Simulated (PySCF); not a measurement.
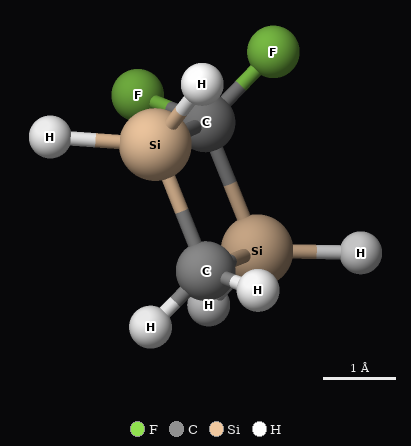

Figure 1. The structure as given in the input (ball-and-stick view, seen at an oblique angle).

Run report: C$_{2}$H$_{6}$F$_{2}$Si$_{2}$, geometry relaxation

System: C$_{2}$H$_{6}$F$_{2}$Si$_{2}$, SMILES FC1(F)[SiH2]C[SiH2]1.
Method: PBE0-D3(BJ)/def2-SVP geometry optimisation, gas phase (PySCF 2.14.0).

### Input
```
{"job": {"xc": "PBE0", "basis": "def2-SVP", "d3": "d3bj", "grid": 1, "shake": 0.01, "kind": "geom"}, "charge": 0, "multiplicity": 1}
F      1.693660    -0.465830     1.644530
C      1.180710    -0.301540     0.355490
F      2.257810    -0.551580    -0.455810
Si     0.314470     1.402340     0.002150
C     -1.260930     0.308710    -0.393940
Si    -0.401450    -1.365710    -0.047200
H      0.194080     2.224940     1.203900
H      0.877900     2.108190    -1.138050
H     -1.628620     0.429700    -1.381570
H     -2.113750     0.508400     0.272670
H     -0.883700    -2.103860     1.133440
H     -0.190510    -2.222030    -1.204630
```

The first line tells a small driver script what to run in PySCF; the rest is the geometry in Å.

Command:
```bash
OMP_NUM_THREADS=1 python <driver script> task.json out
```

### Log
```
step   0  E = -857.54066253  max force = 0.035049
step   1  E = -857.54399136  max force = 0.016365
step   2  E = -857.54788731  max force = 0.006940
step   3  E = -857.54867846  max force = 0.001688
step   4  E = -857.54871950  max force = 0.001136
step   5  E = -857.54874761  max force = 0.000451
step   6  E = -857.54875232  max force = 0.000256
optimisation converged
```

### Trajectory as extended XYZ (Å, eV, eV/Å), 7 frames, from step=0 to step=6
```
12
Properties=species:S:1:pos:R:3:forces:R:3 step=0 energy=-23334.87000
F     1.6937   -0.4658    1.6445   -0.7303   0.2486  -0.6254
C     1.1807   -0.3015    0.3555    1.8023  -0.5318   0.9891
F     2.2578   -0.5516   -0.4558   -0.2860   0.0494  -0.2623
Si    0.3145    1.4023    0.0022   -0.9951  -1.7905   0.1119
C    -1.2609    0.3087   -0.3939    0.4259   0.2534   1.3093
Si   -0.4014   -1.3657   -0.0472    0.3086   1.4321   0.3504
H     0.1941    2.2249    1.2039   -0.0725   0.4158   0.3994
H     0.8779    2.1082   -1.1381    0.2407   0.3927  -0.5304
H    -1.6286    0.4297   -1.3816   -0.4927   0.1352  -1.4810
H    -2.1138    0.5084    0.2727   -0.0009   0.0339   0.0943
H    -0.8837   -2.1039    1.1334   -0.2022  -0.1922   0.2037
H    -0.1905   -2.2220   -1.2046    0.0021  -0.4468  -0.5592
12
Properties=species:S:1:pos:R:3:forces:R:3 step=1 energy=-23334.96058
F     1.5901    0.6284    1.6227    0.4469  -0.2886   0.4082
C     1.2909    0.2434    0.3575   -0.6295   0.8415  -0.4402
F     2.4017    0.3421   -0.4148    0.1037  -0.1430   0.1323
Si   -0.2800    1.2845   -0.2352    0.6974   0.2436   0.1392
C    -1.2885   -0.3053   -0.3587   -0.0815   0.2137  -0.1937
Si    0.2277   -1.3498    0.1809   -0.7548  -0.4228  -0.3187
H    -0.6266    2.2509    0.8520   -0.1629  -0.0569  -0.0525
H     0.0302    2.0384   -1.4895   -0.2213  -0.1096  -0.0827
H    -1.6980   -0.4354   -1.3774    0.1896  -0.2617   0.1396
H    -2.1376   -0.3585    0.3367   -0.0108   0.0120   0.0909
H    -0.0978   -2.0874    1.4339    0.1941  -0.0332   0.1101
H     0.6223   -2.2854   -0.9137    0.2291   0.0049   0.0674
12
Properties=species:S:1:pos:R:3:forces:R:3 step=2 energy=-23335.06659
F     1.6284    0.5648    1.6434    0.0591  -0.1608   0.0388
C     1.2772    0.2503    0.3626   -0.1692   0.3569  -0.0100
F     2.3968    0.3129   -0.4006    0.0509  -0.0311  -0.0554
Si   -0.2666    1.3113   -0.2336    0.3365  -0.0022   0.1184
C    -1.2913   -0.2838   -0.3580   -0.0145   0.1577  -0.0432
Si    0.1997   -1.3551    0.1699   -0.3366  -0.0953  -0.0788
H    -0.6694    2.2747    0.8340   -0.0942  -0.0179  -0.0273
H    -0.0185    2.0345   -1.5175   -0.0784  -0.0626  -0.0282
H    -1.6829   -0.4489   -1.3739    0.0519  -0.1432   0.0271
H    -2.1420   -0.3287    0.3391    0.0188   0.0067   0.0157
H    -0.0582   -2.0929    1.4428    0.0928  -0.0135  -0.0018
H     0.6611   -2.2733   -0.9137    0.0828   0.0054   0.0447
12
Properties=species:S:1:pos:R:3:forces:R:3 step=3 energy=-23335.08812
F     1.6446    0.5155    1.6542   -0.0110  -0.0067  -0.0335
C     1.2726    0.2545    0.3661    0.0272  -0.0446   0.0868
F     2.3920    0.2996   -0.4026   -0.0075   0.0426  -0.0419
Si   -0.2511    1.3235   -0.2263    0.0199  -0.0147   0.0189
C    -1.2917   -0.2650   -0.3577   -0.0257   0.0491  -0.0066
Si    0.1790   -1.3518    0.1649   -0.0097   0.0319   0.0135
H    -0.7060    2.2840    0.8218   -0.0192   0.0036  -0.0070
H    -0.0388    2.0221   -1.5281    0.0204  -0.0073  -0.0118
H    -1.6709   -0.4622   -1.3712   -0.0096  -0.0305  -0.0076
H    -2.1436   -0.3018    0.3383    0.0022   0.0001  -0.0028
H    -0.0317   -2.0926    1.4439    0.0147  -0.0138  -0.0064
H     0.6798   -2.2599   -0.9086   -0.0018  -0.0096  -0.0017
12
Properties=species:S:1:pos:R:3:forces:R:3 step=4 energy=-23335.08924
F     1.6480    0.5113    1.6561   -0.0007  -0.0040  -0.0270
C     1.2729    0.2541    0.3689    0.0053  -0.0329   0.0584
F     2.3889    0.3056   -0.4053   -0.0071   0.0240  -0.0203
Si   -0.2492    1.3233   -0.2246   -0.0107  -0.0005   0.0028
C    -1.2935   -0.2627   -0.3569   -0.0033   0.0176  -0.0096
Si    0.1772   -1.3509    0.1652    0.0098   0.0215   0.0077
H    -0.7132    2.2857    0.8181   -0.0076   0.0049  -0.0062
H    -0.0306    2.0173   -1.5283    0.0190  -0.0070  -0.0018
H    -1.6715   -0.4661   -1.3700   -0.0054  -0.0127   0.0006
H    -2.1461   -0.2981    0.3382    0.0034   0.0011   0.0018
H    -0.0260   -2.0958    1.4430    0.0033  -0.0083  -0.0044
H     0.6775   -2.2580   -0.9099   -0.0060  -0.0038  -0.0018
12
Properties=species:S:1:pos:R:3:forces:R:3 step=5 energy=-23335.09000
F     1.6530    0.5071    1.6584    0.0083  -0.0030  -0.0012
C     1.2720    0.2539    0.3735   -0.0160   0.0059   0.0170
F     2.3824    0.3155   -0.4087    0.0057  -0.0039  -0.0062
Si   -0.2487    1.3233   -0.2226   -0.0232   0.0060  -0.0018
C    -1.2952   -0.2610   -0.3550    0.0118  -0.0127  -0.0141
Si    0.1763   -1.3499    0.1658    0.0144  -0.0018  -0.0010
H    -0.7229    2.2906    0.8112    0.0019   0.0050  -0.0055
H    -0.0149    2.0099   -1.5278    0.0077  -0.0053   0.0025
H    -1.6723   -0.4719   -1.3672   -0.0048   0.0058   0.0053
H    -2.1480   -0.2947    0.3398    0.0033   0.0019   0.0065
H    -0.0198   -2.1021    1.4405   -0.0066  -0.0006  -0.0006
H     0.6724   -2.2548   -0.9134   -0.0025   0.0028  -0.0011
12
Properties=species:S:1:pos:R:3:forces:R:3 step=6 energy=-23335.09013
F     1.6548    0.5061    1.6595    0.0050  -0.0019  -0.0002
C     1.2713    0.2542    0.3753   -0.0122   0.0117   0.0087
F     2.3804    0.3176   -0.4092    0.0044  -0.0064  -0.0019
Si   -0.2495    1.3235   -0.2221   -0.0123   0.0014   0.0024
C    -1.2953   -0.2611   -0.3542    0.0095  -0.0121  -0.0132
Si    0.1767   -1.3498    0.1658    0.0079  -0.0058  -0.0015
H    -0.7255    2.2935    0.8082    0.0014   0.0043  -0.0043
H    -0.0100    2.0070   -1.5278    0.0032  -0.0037   0.0003
H    -1.6732   -0.4729   -1.3659   -0.0059   0.0072   0.0038
H    -2.1475   -0.2946    0.3414    0.0037   0.0011   0.0063
H    -0.0196   -2.1046    1.4389   -0.0056   0.0009   0.0000
H     0.6716   -2.2531   -0.9153    0.0009   0.0033  -0.0006
```

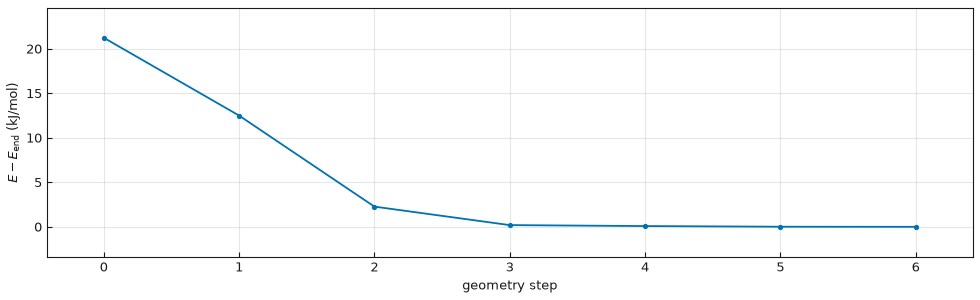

Figure 2. Progress of the relaxation, step by step (steps are counted from 0).

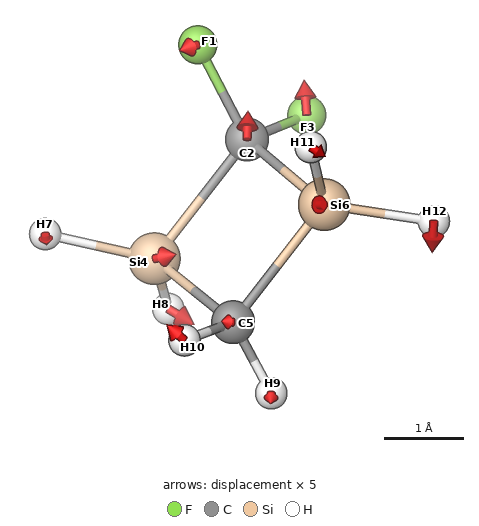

Figure 3. The starting structure with the displacements as red arrows, magnified 5 times (ball-and-stick view, seen at a tilt). The two geometries are laid on each other by the best rigid fit. After 6 geometry steps the energy has fallen by 21.2 kJ/mol. Largest force component: 1.8 eV/Å at the start, 0.013 eV/Å at the end. The atom that moves furthest after the best rigid fit is F3 (0.095 Å). By element the largest moves are F 0.095 Å, H 0.090 Å, C 0.082 Å, Si 0.071 Å. Among the contacts that change: Si4–C5 1.958 → 1.903 Å, C5–H9 1.061 → 1.100 Å, Si4–H8 1.455 → 1.493 Å, F1–C2 1.397 → 1.364 Å. Among the angles that change: Si4–C2–Si6 94.5° → 88.9°, C2–Si4–C5 84.6° → 89.6°, F1–C2–F3 103.7° → 107.8°. (Atoms are counted from 1 in the order of the input.)

### Summary

```csv
quantity,value
outcome,converged
total energy,−857.548752 hartree
dipole moment,2.48 D
point group,Cs
hardware,"1 CPU thread, shared host"
wall time,44 s
peak memory,0.51 GiB
```

Hardware used: one thread of Arm Neoverse V1. The machine was shared with other jobs.
